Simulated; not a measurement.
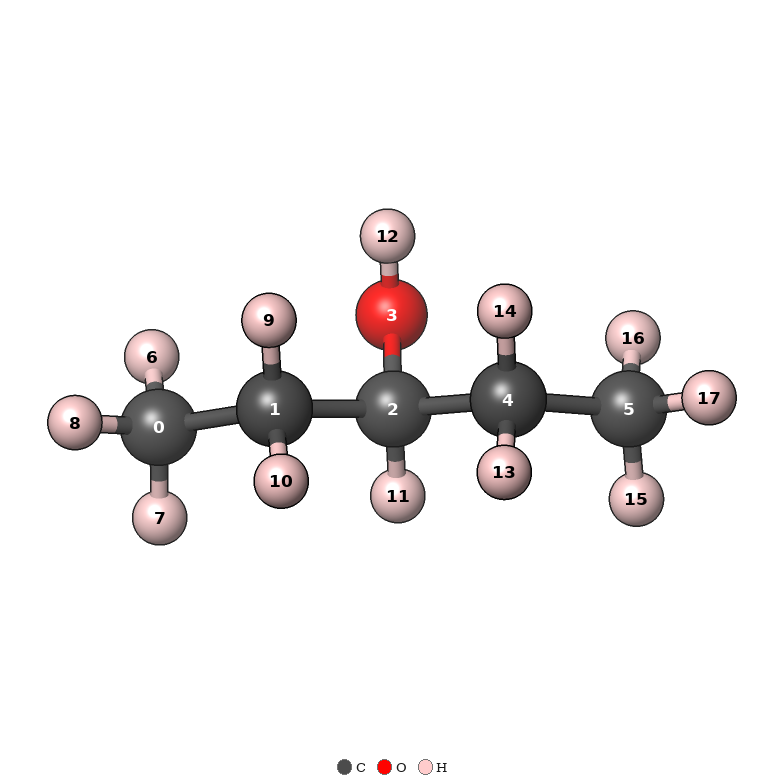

The structure as it stands in the input. Atoms are numbered from 0, in the order of the input.

Input file:

```yaml
crystal:
  periodic: [false, false, false]
  atoms:
    - {symbol: C, position_ang: [-1.248871, 2.220681, 0.172316]}
    - {symbol: C, position_ang: [-0.896219, 0.830910, 0.670316]}
    - {symbol: C, position_ang: [0.051920, 0.081396, -0.253417]}
    - {symbol: O, position_ang: [1.267263, 0.792188, -0.434880]}
    - {symbol: C, position_ang: [0.307156, -1.341876, 0.218995]}
    - {symbol: C, position_ang: [1.170195, -2.147355, -0.735048]}
    - {symbol: H, position_ang: [-0.349435, 2.820244, 0.021915]}
    - {symbol: H, position_ang: [-1.774613, 2.170205, -0.785277]}
    - {symbol: H, position_ang: [-1.895259, 2.744644, 0.879782]}
    - {symbol: H, position_ang: [-0.433844, 0.892076, 1.665098]}
    - {symbol: H, position_ang: [-1.805691, 0.233504, 0.796452]}
    - {symbol: H, position_ang: [-0.389341, 0.045569, -1.257472]}
    - {symbol: H, position_ang: [1.701194, 0.854486, 0.421915]}
    - {symbol: H, position_ang: [-0.657704, -1.839243, 0.366008]}
    - {symbol: H, position_ang: [0.779238, -1.298057, 1.210127]}
    - {symbol: H, position_ang: [0.678625, -2.259822, -1.705433]}
    - {symbol: H, position_ang: [2.127185, -1.651756, -0.907196]}
    - {symbol: H, position_ang: [1.368179, -3.147807, -0.344201]}
basis:
  gaussian: {orbitals: "6-31G*"}
hamiltonian: {xc: {name: revPBE}, dispersion: d4}
md: {timestep: 0.5 fs, n_steps: 50, ensemble: nvt_langevin, temperature: 1000, initial_velocities: maxwell_boltzmann, friction: 0.01, seed: 360}
```

Command:

```sh
dft run in.yaml --threads 2 --pin off --events-out ev --progress --plain --max-ram 22528MiB --backend cpu
```

Output (its end):

```
mean field -7424.23514614 eV, -272.8356092934 hartree, gradient 1.4e-5 eV, S^2 0.000000; 1 other end points of the search recorded, 0 dependent functions left out
the calculation of the forces begins
reference -7424.23517852 eV, -272.8356104833 hartree; 25, 25 occupied and 89, 89 virtual orbitals, 1506 factors
md step    50: t =    25.00 fs  T =   539.6 K  F+E_penalty+E_count = -7425.39618705 eV  E_kin = 1.255555 eV  (50 SCF iters, 3 dispersion substeps)
Total energy: -7425.39621943 eV, -272.8782779498 hartree
Atom 0 at    -1.025185     2.261322     0.108844 Å, force    -1.401871     3.648665     0.803075 eV/Å
Atom 1 at    -0.915770     0.872012     0.640348 Å, force    -0.918601    -0.361502     0.501711 eV/Å
Atom 2 at     0.069457     0.095042    -0.283291 Å, force     0.250422    -1.030069     4.664714 eV/Å
Atom 3 at     1.328829     0.795587    -0.302274 Å, force    -0.038506    -0.993140    -1.318925 eV/Å
Atom 4 at     0.156255    -1.447743     0.255272 Å, force    -1.091484    -0.437254    -1.751155 eV/Å
Atom 5 at     1.104766    -2.135122    -0.900785 Å, force    -0.723867    -1.533775     2.527058 eV/Å
Atom 6 at    -0.063707     2.799739     0.197507 Å, force     0.092730    -0.201135    -0.459617 eV/Å
Atom 7 at    -1.374904     2.273198    -0.924091 Å, force     0.250507    -0.066308    -0.580931 eV/Å
Atom 8 at    -1.753532     3.090355     0.600291 Å, force     0.995304    -2.148341    -0.320058 eV/Å
Atom 9 at    -0.675268     0.918001     1.751496 Å, force     0.442812    -0.438731    -0.952280 eV/Å
Atom 10 at    -1.907827     0.370296     0.618521 Å, force     0.157231    -0.008017    -0.116548 eV/Å
Atom 11 at    -0.257291     0.071761    -1.270398 Å, force    -0.873515     0.042888    -2.171660 eV/Å
Atom 12 at     1.465924     1.171899     0.565601 Å, force     0.126472     0.224886     1.088060 eV/Å
Atom 13 at    -0.949101    -1.960392     0.352149 Å, force     2.214034     1.212263    -0.764301 eV/Å
Atom 14 at     0.459292    -1.468643     1.331525 Å, force     0.711369    -0.020748    -0.684882 eV/Å
Atom 15 at     0.565819    -2.308634    -1.826481 Å, force    -0.547627     0.473201    -0.470533 eV/Å
Atom 16 at     1.909498    -1.436014    -1.027781 Å, force     0.791494     0.445977    -0.378567 eV/Å
Atom 17 at     1.542182    -3.178049    -0.698348 Å, force    -0.436903     1.191140     0.384840 eV/Å
Dipole moment:    -0.150381     0.027489     0.220441 e Å
```

Self-consistency was reached.

Run time: the run behind this (18 atoms in its input) took 1.7 min (wall time) on 2 threads of AMD EPYC 7R13. The host was shared with other jobs. The program was a development build.
